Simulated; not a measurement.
**Single-point calculation of LiNbO$_{2}$**

- system: LiNbO$_{2}$ (4 atoms in the cell)
- method: DFT PBE, scalar-relativistic, plane waves, PAW, no spin polarisation

The structure was made by a generator, so it may or may not be a known phase. Figures and captions count atoms from 1; the log counts them from 0 in places.

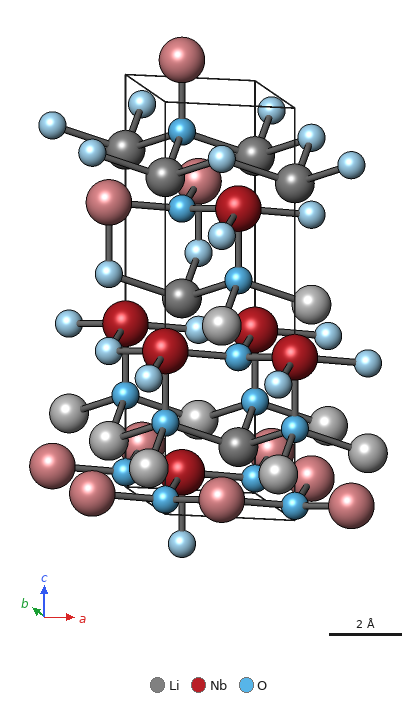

The structure as given in the input (ball-and-stick view of the cell 3 times as large as that of the calculation, set on its symmetry axes, seen slightly off an axis; neighbours outside the cell are drawn fainter).

## Input
```yaml
crystal:
  lattice:
    - [1.84413567, 1.06471222, 3.91396862]
    - [-1.84413567, 1.06471222, 3.91396862]
    - [0.0, -2.12942445, 3.91396862]
  atoms:
    - { symbol: Li, position: [0.81747751, 0.81747751, 0.81747751] }
    - { symbol: Nb, position: [0.3958155, 0.3958155, 0.3958155] }
    - { symbol: O, position: [0.03549535, 0.03549535, 0.03549535] }
    - { symbol: O, position: [0.22214427, 0.22214427, 0.22214427] }
basis:
  ecutwfc: 420
kpoints:
  mp_grid: { grid: [6, 6, 6] }
hamiltonian:
  xc: pbe
scf:
  occupations: { method: gaussian, width: 0.1 }
  lower_state_search: "off"
output:
  forces: true
  stress: true
  eigenvalues: true
```

Launched with:
```bash
dft run input.yaml --threads 1 --pin off --max-ram 2560MiB --backend cpu --events-out ev --progress --plain --runs-dir out
```

## Output
```
Engine: dft, aarch64-unknown-linux-gnu
Pseudopotentials: kind: paw
Pseudopotential: Li, paw, valence charge 3, recommended cutoff 420 eV (normal), Li.paw
Pseudopotential: Nb, paw, valence charge 13, recommended cutoff 420 eV (normal), Nb.paw
Pseudopotential: O, paw, valence charge 6, recommended cutoff 420 eV (normal), O.paw
Functional definition: PBE
  parameter kappa = 0.804
  parameter beta = 0.06672455060314922
  exchange = pbe_x(kappa = kappa, mu = beta*pi^2/3)
  correlation = pbe_c(beta = beta)
Crystal: 4 atoms, lattice volume = 46.110 Å³
Basis set: ecut = 420 eV, 919 PW (Γ), exchange–correlation on 60×60×60 points (8 copies of the dense FFT grid, shifted against one another)
Bands: 18, of which v1, the nominal top of the filled ones, is band 14 counted from 1 (13 counted from 0)
Symmetry: 6 space group operations
Space group: R3m (ITA 160), of the structure as read, at distance tolerance 3.6e-5 Å
k-points: 32 of 216 (time reversal used)
Non-local potential: Li, projectors of the file, l = 0: 3, l = 1: 2, l = 2: 1
Non-local potential: Nb, projectors of the file, l = 0: 3, l = 1: 2, l = 2: 2, l = 3: 1
Non-local potential: O, projectors of the file, l = 0: 2, l = 1: 2, l = 2: 1
PAW form: soft (Blöchl's): semilocal exchange-correlation on the pseudo side does not see the compensation charge
PAW one-centre angular grid: Li, 110 points (default); XC on 64 Gauss nodes
PAW one-centre angular grid: Nb, 590 points (default); XC on 64 Gauss nodes
PAW one-centre angular grid: O, 110 points (default); XC on 64 Gauss nodes
Initial density: superposition of atomic densities (neutral atoms: chi_scale 0, normalization atom), corrected by the library's trained network
Initial wavefunctions: pseudopotential atomic-orbital guess
Functional: x = pbe(κ = 0.804, μ = 0.2195149727645171), c = pbe(β = 0.06672455060314922)
SCF iter   1: F=—  HF=-5890.050690 eV  |F-HF|=—  |Δ(HF+E_count)|=         —  Δρ=1.92e-2  dr2=2.10e-1  ethr=1.77e-3  ⟨swp⟩=5.9  Hψ=2911  notcnv=0
preconditioner: auto → LDOS  [metal: Δε(μ)=0.049 eV  Ē_g=8.986 eV  σ=0.100 eV  W_gap=0.26  n_scr=14 (ndim 8)  ℏωp=23.2 eV  f_vac=0.014  D(μ)=2.96/eV (n_scr^D=34)  β→1.0]
SCF iter   2: F=—  HF=-5890.012870 eV  |F-HF|=—  |Δ(HF+E_count)|=   3.78e-2  Δρ=1.06e-2  dr2=3.65e-2  ethr=7.52e-4  ⟨swp⟩=3.0  Hψ=1336  notcnv=0
SCF iter   3: F=—  HF=-5890.006343 eV  |F-HF|=—  |Δ(HF+E_count)|=   6.53e-3  Δρ=2.11e-3  dr2=2.03e-3  ethr=1.30e-4  ⟨swp⟩=2.0  Hψ=934  notcnv=0
SCF iter   4: F=—  HF=-5890.006344 eV  |F-HF|=—  |Δ(HF+E_count)|=   4.31e-7  Δρ=6.57e-4  dr2=2.18e-4  ethr=7.26e-6  ⟨swp⟩=2.0  Hψ=792  notcnv=0
SCF iter   5: F=—  HF=-5890.006376 eV  |F-HF|=—  |Δ(HF+E_count)|=   3.20e-5  Δρ=3.12e-4  dr2=6.22e-5  ethr=7.78e-7  ⟨swp⟩=2.2  Hψ=954  notcnv=0
SCF iter   6: F=—  HF=-5890.006434 eV  |F-HF|=—  |Δ(HF+E_count)|=   5.81e-5  Δρ=1.34e-4  dr2=8.78e-6  ethr=2.22e-7  ⟨swp⟩=2.3  Hψ=886  notcnv=0
SCF iter   7: F=—  HF=-5890.006434 eV  |F-HF|=—  |Δ(HF+E_count)|=   2.31e-7  Δρ=4.93e-5  dr2=9.86e-7  ethr=3.14e-8  ⟨swp⟩=2.0  Hψ=952  notcnv=0
SCF iter   8: F=-5890.006434 eV  HF=-5890.006434 eV  |F-HF|=1.90e-9  |Δ(HF+E_count)|=   2.26e-8  Δρ=7.83e-6  dr2=2.50e-8  ethr=3.57e-10  ⟨swp⟩=3.0  Hψ=2552  notcnv=0
the search or the solves at the SCF's close seem to have found levels that the self-consistency loop had missed (the run counts 1). By its estimate they hold under 1e-12 electrons; where the run keeps them, the occupations were computed again with them
SCF 1 converged in 8 iterations: F = -5890.006434 eV  dr2 = 2.50e-8
  greatest PAW one-centre occupation: 1.000 electrons in one spin orbital (limit 2), on the Li atom at site 0 (counted from 0), in its partial waves of l = 0
```

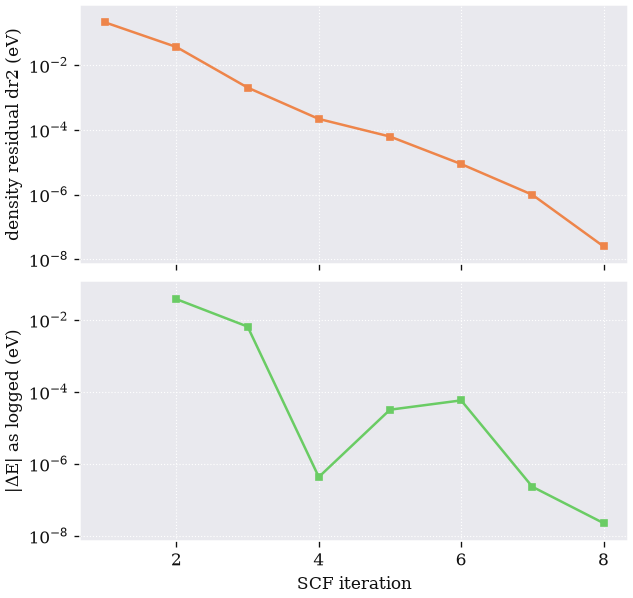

Convergence of the self-consistent field: density residual dr2 and size of the energy change against the SCF iteration. The residual falls at every step.

```
SCF converged after 8 iterations
Free energy (F): -5890.006434 eV
Harris-Foulkes:  -5890.006434 eV  (|F-HF|=1.90e-9)
Internal energy: -5889.990299 eV  (E = F + TS)
E sigma→0 (E₀):  -5889.998367 eV
Entropy (-TS):   -0.016135 eV (-4.034 meV/atom)
Fermi energy:    11.114979 eV
--- Per-component energies (eV) ---
  E_band       = -229.953949
  E_kinetic    = 762.999135
  E_local      = -1720.261787  (includes V_loc(G=0)·N_el)
  E_nonlocal   = 184.036391
  E_hartree    = 573.004724
  E_xc         = -332.047267
  E_vxc        = -412.730305  (∫ρ·V_xc dr)
  E_paw        = -3409.497754  (= ΣΔE_a)
  E_vpaw       = -190.011405  (= ΣTr[D̂ρ^β])
  E_aug_tail   = 0.004730  (compensation charges beyond the density's cutoff)
  E_ewald      = -1948.228471
  E_smearing   = -0.016135  (= −TS)
  E_closure    = -0.000000  (closes the sum)
  Σ components = -5890.006434   (vs F -5890.006434, Δ=0.00e0)
--- Forces (eV/Å), atoms counted from 1 ---
  atom   1  Li     0.00000000    -0.00000000     4.05965516
  atom   2  Nb    -0.00000000     0.00000000    -5.61914920
  atom   3  O     -0.00000000     0.00000000    -1.13646115
  atom   4  O      0.00000000    -0.00000000     2.69593190
  max |Σ_I F_I| component: 2.33e-5 eV/Å
--- Stress (GPa, compression-positive) ---
       -7.565824       0.000000      -0.000000
        0.000000      -7.565824      -0.000000
       -0.000000      -0.000000       7.418034
  P = ⅓ Tr σ = -2.5712 GPa (-25.712 kbar)
--- Band table (eV; the first three rows and the last of 32) ---
  k-point 0: bands = ["-45.2745", "-36.3238", "-21.4219", "-21.3155", "-21.3155", "-9.0106", "-7.1136", "4.3300", "4.3300", "4.6322", "6.8557", "6.8557", "9.1122", "10.9483", "11.8881", "11.8881", "12.2974", "13.7895"]
  k-point 1: bands = ["-45.2711", "-36.3250", "-21.4246", "-21.3648", "-21.3259", "-8.8871", "-7.1054", "4.2338", "4.5664", "4.6176", "6.6724", "6.8340", "9.0133", "11.4706", "11.8614", "12.0440", "12.7196", "13.1145"]
  k-point 2: bands = ["-45.2643", "-36.3276", "-21.4738", "-21.4175", "-21.3465", "-8.6361", "-7.0991", "4.0635", "4.6971", "5.2504", "6.4001", "6.6570", "8.8975", "10.9601", "11.6085", "12.2697", "12.6632", "13.2609"]
  k-point 31: bands = ["-45.2735", "-36.3241", "-21.4618", "-21.3174", "-21.3174", "-8.7115", "-7.3009", "4.1453", "4.1453", "5.3549", "7.3257", "7.6713", "7.6713", "10.7478", "11.0534", "11.0534", "13.6625", "13.6625"]
```

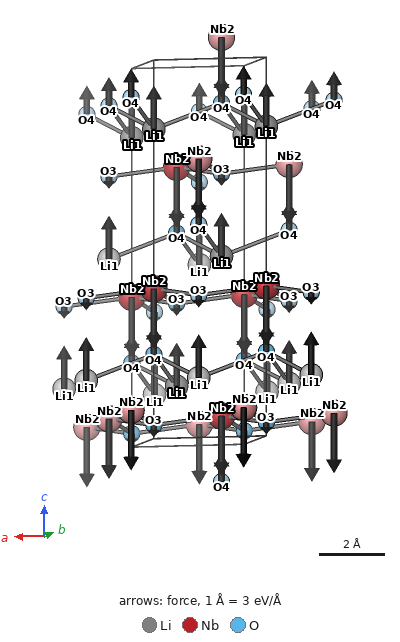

Forces on the atoms as black arrows (ball-and-stick view of the cell 3 times as large as that of the calculation, set on its symmetry axes, seen at an oblique angle; neighbours outside the cell are drawn fainter; atoms are numbered from 1 in the order of the input). The largest act on Nb2 (5.62 eV/Å); Li1 (4.06 eV/Å); O4 (2.70 eV/Å). The geometry is not a stationary point of this energy.

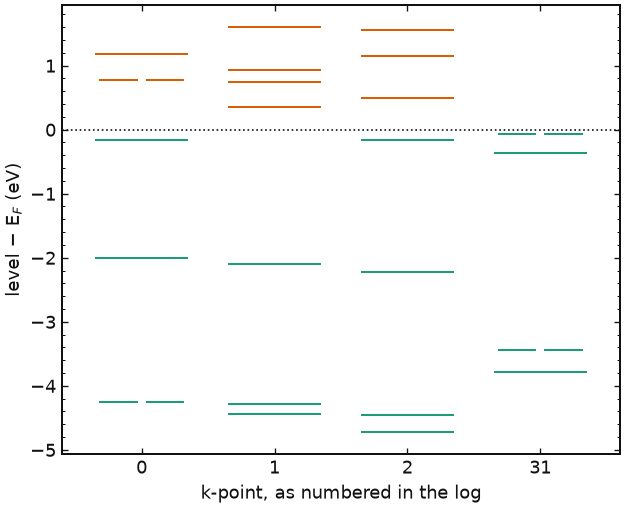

Kohn–Sham levels near the Fermi level (dotted) at the few k-points that the log prints; levels within 0.02 eV of each other stand side by side. The system is metallic on the full mesh.

## Key numbers

| quantity | value |
| --- | --- |
| outcome | converged |
| space group (tolerance 0.01 Å) | R3m (160) |
| electrons treated | 28 |
| free energy | −5890.0064 eV |
| Fermi energy | 11.115 eV |
| gap on the k-point mesh | none (metallic) |
| pressure | −2.57 GPa |
| largest force (length of the vector) | 5.619 eV/Å |
| hardware | 1 thread of Arm Neoverse V2, 24 GiB of memory available, shared host |
| wall time | 3.8 s |
| peak memory | 0.33 GiB |
